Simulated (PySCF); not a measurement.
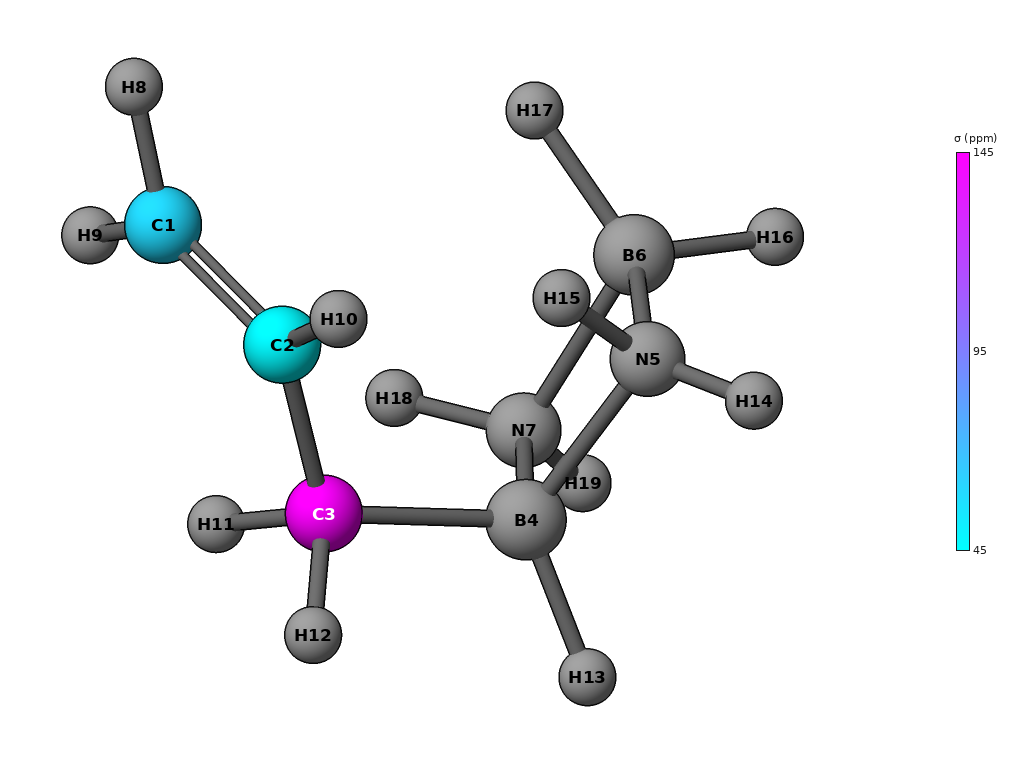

Atoms are coloured by their isotropic NMR shieldings (C only, the others grey). Geometry: a frame of a GFN2-xTB molecular-dynamics simulation, not a minimum. Method: GIAO PBE0/pcSseg-1 NMR shielding, non-relativistic, gas phase (PySCF 2.14.0).

Give the isotropic NMR shieldings of the C atoms atom by atom.

```tsv
atom	σ (ppm)
C1	59.3
C2	47.2
C3	143.9
```

Run time: the PBE0/pcSseg-1 NMR shielding run behind this (19 atoms in its input) needed 63 s on one thread (processor not recorded).
